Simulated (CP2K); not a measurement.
**AM1 run of GeH2Cl2 (dichlorogermane)**

What is the energy difference between two shapes of GeH2Cl2 (dichlorogermane) at AM1? 

The calculation is run with CP2K 2026.2.

## (1) Starting point

GeH2Cl2 has 5 atoms, charge 0, and is taken as a singlet. As SMILES, `[Cl][GeH2][Cl]`. The coordinates come from a PBE0-D4/def2-TZVP relaxation.

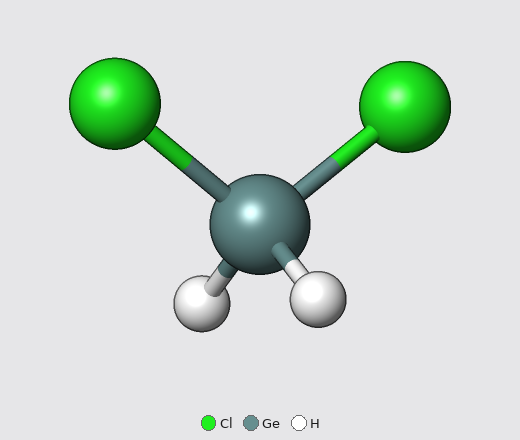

The structure, seen from a chosen angle (chlorine green, germanium teal, hydrogen white).

## (2) A single-point energy at AM1

job.inp

```
&GLOBAL
  PROJECT job
  RUN_TYPE ENERGY
  PRINT_LEVEL MEDIUM
&END

&FORCE_EVAL
  METHOD QUICKSTEP
  &DFT
    &QS
      METHOD AM1
      EPS_DEFAULT 1.0E-10
      &SE
        &COULOMB
          CUTOFF [angstrom] 50
          RC_RANGE [angstrom] 0
        &END
        &EXCHANGE
          CUTOFF [angstrom] 50
          RC_RANGE [angstrom] 0
        &END
      &END
    &END
    &POISSON
      PERIODIC NONE
      POISSON_SOLVER ANALYTIC
    &END
    &SCF
      SCF_GUESS ATOMIC
      EPS_SCF 1.0E-06
      MAX_SCF 50
      &OT
        MINIMIZER DIIS
        PRECONDITIONER FULL_ALL
      &END
      &OUTER_SCF
        EPS_SCF 1.0E-06
        MAX_SCF 5
      &END
    &END
    &PRINT
      &MOMENTS
        PERIODIC F
        REFERENCE COM
        MAX_MOMENT 1
      &END
      &MO_CUBES
        NLUMO 3
        NHOMO -1
        WRITE_CUBE F
      &END
      &HIRSHFELD OFF
      &END
    &END
  &END
  &SUBSYS
    &CELL
      ABC 15.4 14.6 14.5
      PERIODIC NONE
    &END
    &COORD
      Cl     6.024550     6.877950     8.509300
      Ge     7.823450     7.115950     7.375700
      Cl     9.375450     6.005450     8.343100
      H      7.597150     6.510650     5.990700
      H      8.209650     8.594550     7.400200
    &END
  &END
&END
```

Run with:

```bash
$ OMP_NUM_THREADS=1 cp2k.psmp -i job.inp -o job.out
```

The program printed, shortened:

```text
CP2K| version string:                                       CP2K version 2026.2
[...]
 GLOBAL| Method name                                                        CP2K
[...]
 GLOBAL| Run type                                                         ENERGY
[...]
                             - Atoms:                                          5
[...]
                             - Spherical basis functions:                     14
[...]
 Number of electrons:                                                         20
[...]
     1 OT DIIS     0.15E+00    0.0     0.22595147       -30.2239782420 -3.02E+01
[...]
    29 OT DIIS     0.15E+00    0.0     0.00000072       -31.5840982922 -2.94E-11
  *** SCF run converged in    29 steps ***
  Core-core repulsion energy [eV]:                            724.34838737230587
  Core Hamiltonian energy [eV]:                             -1406.27831992715528
  Two-electron integral energy [eV]:                         -355.03417967653070
  Electronic energy [eV]:                                   -1583.79540976542057
  Total energy [eV]:                                         -859.44702239311471
  Atomic reference energy [eV]:                               856.81224734666955
  Heat of formation [kcal/mol]:                               -60.75936079879575
[...]
 SE_DIPOLE| Moment [Debye]         -0.26895543      -1.46894112       2.28859614
 SE_DIPOLE| Derivative [a.u.]       0.00000000       0.00000000       0.00000000
 *** WARNING in qs_scf_post_se.F:140 :: Printing of MO cube files not ***
 *** implemented for Semi-Empirical method.                           ***
 ENERGY| Total FORCE_EVAL ( QS ) energy [hartree]            -31.584098292231470
[...]
```

It took 1.1 s on 1 thread of Intel Xeon 6975P-C (Granite Rapids), shared host; peak memory 0.18 GiB.

## (3) The distorted shape at the same level

run.inp

```
&GLOBAL
 PROJECT run
 RUN_TYPE ENERGY
 PRINT_LEVEL MEDIUM
&END GLOBAL
&FORCE_EVAL
 METHOD QS
 &DFT
  CHARGE 0
  MULTIPLICITY 1
  &QS
   METHOD AM1
   EPS_DEFAULT 1.0E-10
   &SE
    &COULOMB
     CUTOFF [angstrom] 50
     RC_RANGE [angstrom] 0
    &END COULOMB
    &EXCHANGE
     CUTOFF [angstrom] 50
     RC_RANGE [angstrom] 0
    &END EXCHANGE
   &END SE
  &END QS
  &POISSON
   PERIODIC NONE
   POISSON_SOLVER ANALYTIC
  &END POISSON
  &SCF
   SCF_GUESS ATOMIC
   EPS_SCF 1.0E-06
   MAX_SCF 50
   &OT ON
    MINIMIZER DIIS
    PRECONDITIONER FULL_ALL
   &END OT
   &OUTER_SCF
    EPS_SCF 1.0E-06
    MAX_SCF 5
   &END OUTER_SCF
  &END SCF
  ! extra output
  &PRINT
   &MOMENTS
    PERIODIC F
    REFERENCE COM
    MAX_MOMENT 1
   &END MOMENTS
   &MO_CUBES
    NLUMO 3
    NHOMO -1
    WRITE_CUBE F
   &END MO_CUBES
   &HIRSHFELD OFF
   &END HIRSHFELD
  &END PRINT
 &END DFT
 ! structure
 &SUBSYS
  &CELL
   ABC [angstrom] 15.3 14.6 14.6
   PERIODIC NONE
  &END CELL
  &COORD
   Cl     5.982900     6.804880     8.590548
   Ge     7.767436     7.087654     7.327830
   Cl     9.317100     6.016376     8.335250
   H      7.574096     6.407030     6.009452
   H      8.163198     8.583624     7.464792
  &END COORD
 &END SUBSYS
&END FORCE_EVAL
```

Run with:

```bash
$ OMP_NUM_THREADS=1 cp2k.psmp -i run.inp -o run.out
```

The program printed, shortened:

```text
CP2K| version string:                                       CP2K version 2026.2
[...]
 GLOBAL| Method name                                                        CP2K
[...]
 GLOBAL| Run type                                                         ENERGY
[...]
                             - Atoms:                                          5
[...]
                             - Spherical basis functions:                     14
[...]
 Number of electrons:                                                         20
[...]
     1 OT DIIS     0.15E+00    0.0     0.22547208       -30.2240821313 -3.02E+01
[...]
    27 OT DIIS     0.15E+00    0.0     0.00000091       -31.5816101903 -6.10E-11
  *** SCF run converged in    27 steps ***
  Core-core repulsion energy [eV]:                            722.10066752901218
  Core Hamiltonian energy [eV]:                             -1406.51309084805098
  Two-electron integral energy [eV]:                         -349.93378875397389
  Electronic energy [eV]:                                   -1581.47998522503804
  Total energy [eV]:                                         -859.37931769602585
  Atomic reference energy [eV]:                               856.81224734666955
  Heat of formation [kcal/mol]:                               -59.19805326943201
[...]
 SE_DIPOLE| Moment [Debye]         -0.31622672      -1.56071441       2.65440727
 SE_DIPOLE| Derivative [a.u.]       0.00000000       0.00000000       0.00000000
 *** WARNING in qs_scf_post_se.F:140 :: Printing of MO cube files not ***
 *** implemented for Semi-Empirical method.                           ***
 ENERGY| Total FORCE_EVAL ( QS ) energy [hartree]            -31.581610190286867
[...]
```

Run time: 0.97 s. Hardware: 1 thread of Intel Xeon 6975P-C (Granite Rapids), shared host; peak memory 0.18 GiB.

## (4) Outcome

Level: AM1.

| quantity | value |
| --- | --- |
| first shape: total energy | -31.58410 Eh |
| first shape: dipole moment | 2.73 D |
| first shape: heat of formation | -60.8 kcal/mol |
| distorted shape: total energy | -31.58161 Eh |
| distorted shape: dipole moment | 3.10 D |
| distorted shape: heat of formation | -59.2 kcal/mol |
| energy change with the atoms displaced | 0.068 eV |

In words: With the atoms displaced the energy rises by 0.07 eV (1.6 kcal/mol). The first shape isn't relaxed at this level, so the change isn't measured from a minimum.
